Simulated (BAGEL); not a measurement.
# B3H3O3 (SMILES B1OBOBO1) at HF/STO-3G (density fitting with cc-pvqz-jkfit)

Aim: the energy change on altering one bond length of B3H3O3 at HF/STO-3G (density fitting with cc-pvqz-jkfit), from 2 runs. 

Program for the calculation: BAGEL 1.2.2.

3 further runs of the same task are left out: 3 that didn't finish.

### Step 1. Starting point

B3H3O3 has 9 atoms, charge 0, and is taken as a singlet. As SMILES, `B1OBOBO1`. The shape is that of a PBE0-D4/def2-TZVP optimisation. This is one conformer, not always the lowest.

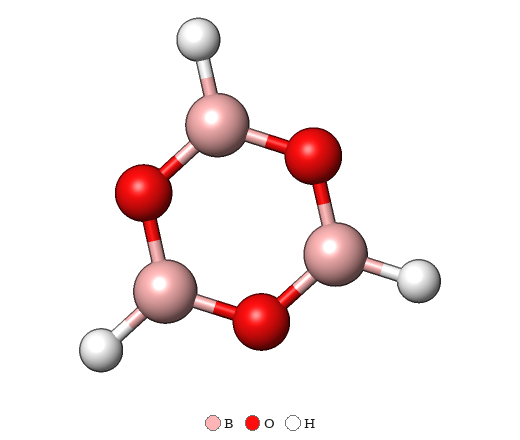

Viewed from a chosen angle; boron pink, oxygen red, hydrogen white.

### Step 2. The energy at HF/STO-3G (density fitting with cc-pvqz-jkfit)

input.json

```json
{ "bagel" : [

{
  "title" : "molecule",
  "basis" : "sto-3g",
  "df_basis" : "cc-pvqz-jkfit",
  "angstrom" : true,
  "geometry" : [
    { "atom" : "B", "xyz" : [       1.301600,       0.115800,      -0.424700 ] },
    { "atom" : "O", "xyz" : [       0.612800,      -1.053500,      -0.624800 ] },
    { "atom" : "B", "xyz" : [      -0.686900,      -1.172700,      -0.202300 ] },
    { "atom" : "O", "xyz" : [      -1.297400,      -0.115400,       0.423200 ] },
    { "atom" : "B", "xyz" : [      -0.614800,       1.056900,       0.626900 ] },
    { "atom" : "O", "xyz" : [       0.684600,       1.168900,       0.201600 ] },
    { "atom" : "H", "xyz" : [       2.429300,       0.216200,      -0.792600 ] },
    { "atom" : "H", "xyz" : [      -1.281900,      -2.188700,      -0.377500 ] },
    { "atom" : "H", "xyz" : [      -1.147300,       1.972500,       1.170100 ] }
  ]
},

{ "title" : "hf" },

{ "title" : "print", "file" : "orbitals.molden", "orbitals" : true }

]}
```

Launch:

```bash
$ BAGEL_NUM_THREADS=1 BAGEL input.json > input.out
```

Output:

```text
* using 1 threads per process

  ===============================================================
  ===============================================================

  *** Geometry ***

  { "atom" : "B", "xyz" : [      2.459668,      0.218830,     -0.802567 ] },
  { "atom" : "O", "xyz" : [      1.158024,     -1.990826,     -1.180701 ] },
  { "atom" : "B", "xyz" : [     -1.298053,     -2.216082,     -0.382292 ] },
  { "atom" : "O", "xyz" : [     -2.451731,     -0.218074,      0.799732 ] },
  { "atom" : "B", "xyz" : [     -1.161804,      1.997252,      1.184669 ] },
  { "atom" : "O", "xyz" : [      1.293707,      2.208901,      0.380969 ] },
  { "atom" : "H", "xyz" : [      4.590712,      0.408559,     -1.497797 ] },
  { "atom" : "H", "xyz" : [     -2.422440,     -4.136044,     -0.713372 ] },
  { "atom" : "H", "xyz" : [     -2.168083,      3.727485,      2.211169 ] },

  Number of auxiliary basis functions:      789

  Since a DF basis is specified, we compute 2- and 3-index integrals:
    o Being stored without compression. Storage requirement is 0.007 GB

  Number of basis functions:       33
  Number of electrons      :       42

    * METHOD: MOLECULE                             0.79

  *** RHF ***

  === Nuclear Repulsion ===
   201.5010933375

      * DIIS with orbital gradients will be used.

  === RHF iteration (sto-3g) ===
      0       -296.62495709          0.01959733           0.05
      1       -296.74433069          0.00590951           0.05
      2       -296.75399359          0.00105761           0.05
      3       -296.75453296          0.00009800           0.05
      4       -296.75453951          0.00002929           0.05
      5       -296.75454015          0.00000398           0.05
      6       -296.75454016          0.00000076           0.05
      7       -296.75454016          0.00000018           0.05
      8       -296.75454016          0.00000006           0.05
      9       -296.75454016          0.00000001           0.05
     10       -296.75454016          0.00000000           0.05
    * SCF iteration converged.

    * Permanent dipole moment:
           (    0.000203,     0.000105,     0.000155) a.u.

    * METHOD: HF                                   0.70

    * METHOD: PRINT                                0.00

  ===============================================================
```

Wall time 1.8 s (1 thread of Intel Xeon Platinum 8259CL at 2.50GHz (Skylake/Cascade Lake), shared host); peak memory 0.087 GiB.

### Step 3. The distorted shape, same level

job.json

```json
{ "bagel": [

{
  "title": "molecule",
  "basis": "sto-3g",
  "df_basis": "cc-pvqz-jkfit",
  "angstrom": "true",
  "geometry": [
    { "atom": "B", "xyz": [    1.567835,   -0.341975,   -0.696285 ] },
    { "atom": "O", "xyz": [    0.879035,   -1.511275,   -0.896385 ] },
    { "atom": "B", "xyz": [   -0.420665,   -1.630475,   -0.473885 ] },
    { "atom": "O", "xyz": [   -1.031165,   -0.573175,    0.151615 ] },
    { "atom": "B", "xyz": [   -0.348565,    0.599125,    0.355315 ] },
    { "atom": "O", "xyz": [    0.950835,    0.711125,   -0.069985 ] },
    { "atom": "H", "xyz": [    2.695535,   -0.241575,   -1.064185 ] },
    { "atom": "H", "xyz": [   -1.015665,   -2.646475,   -0.649085 ] },
    { "atom": "H", "xyz": [   -1.147300,    1.972500,    1.170100 ] }
  ]
},
{
  "title": "hf"
},
{
  "title": "print",
  "file": "orbitals.molden",
  "orbitals": "true"
}

]}
```

Launch:

```bash
$ BAGEL_NUM_THREADS=1 BAGEL job.json > job.out
```

Output:

```text
* using 1 threads per process

  ===============================================================
  ===============================================================

  *** Geometry ***

  { "atom" : "B", "xyz" : [      2.962779,     -0.646239,     -1.315788 ] },
  { "atom" : "O", "xyz" : [      1.661135,     -2.855896,     -1.693922 ] },
  { "atom" : "B", "xyz" : [     -0.794942,     -3.081151,     -0.895513 ] },
  { "atom" : "O", "xyz" : [     -1.948619,     -1.083144,      0.286511 ] },
  { "atom" : "B", "xyz" : [     -0.658692,      1.132182,      0.671448 ] },
  { "atom" : "O", "xyz" : [      1.796818,      1.343831,     -0.132252 ] },
  { "atom" : "H", "xyz" : [      5.093823,     -0.456511,     -2.011018 ] },
  { "atom" : "H", "xyz" : [     -1.919329,     -5.001113,     -1.226593 ] },
  { "atom" : "H", "xyz" : [     -2.168083,      3.727485,      2.211169 ] },

  Number of auxiliary basis functions:      789

  Since a DF basis is specified, we compute 2- and 3-index integrals:
    o Being stored without compression. Storage requirement is 0.007 GB

  Number of basis functions:       33
  Number of electrons      :       42

    * METHOD: MOLECULE                             0.82

  *** RHF ***

  === Nuclear Repulsion ===
   199.6552253824

      * DIIS with orbital gradients will be used.

  === RHF iteration (sto-3g) ===
      0       -296.49034401          0.02023940           0.05
      1       -296.61912002          0.00618050           0.05
      2       -296.62968235          0.00117338           0.05
      3       -296.63033190          0.00014380           0.05
      4       -296.63034257          0.00006157           0.05
      5       -296.63034440          0.00002116           0.05
      6       -296.63034470          0.00000340           0.05
      7       -296.63034471          0.00000061           0.05
      8       -296.63034471          0.00000018           0.05
      9       -296.63034471          0.00000006           0.05
     10       -296.63034471          0.00000001           0.05
     11       -296.63034471          0.00000001           0.05
    * SCF iteration converged.

    * Permanent dipole moment:
           (   -0.089722,     0.154717,     0.091876) a.u.

    * METHOD: HF                                   0.74

    * METHOD: PRINT                                0.00

  ===============================================================
```

Run time: 1.9 s. Hardware: 1 thread of Intel Xeon Platinum 8259CL at 2.50GHz (Skylake/Cascade Lake), shared host; peak memory 0.085 GiB.

### Step 4. Results

Level: HF/STO-3G (density fitting with cc-pvqz-jkfit).

```
                                                         quantity          value
                                        first shape: total energy  -296.75454 Eh
                                       first shape: dipole moment         0.00 D
                                         first shape: HOMO energy      -10.75 eV
                                         first shape: LUMO energy        7.32 eV
                                       first shape: HOMO–LUMO gap       18.07 eV
                                    distorted shape: total energy  -296.63034 Eh
                                   distorted shape: dipole moment         0.51 D
                                     distorted shape: HOMO energy       -8.91 eV
                                     distorted shape: LUMO energy        7.16 eV
                                   distorted shape: HOMO–LUMO gap       16.07 eV
energy change with the B5–H9 bond stretched from 1.190 to 1.786 Å       3.380 eV
```

**Reading.** With the B5–H9 bond stretched from 1.190 to 1.786 Å the energy rises by 3.38 eV (326 kJ/mol). The first shape isn't relaxed at this level, so the change isn't measured from a minimum. The minimal basis adds a large error of its own.
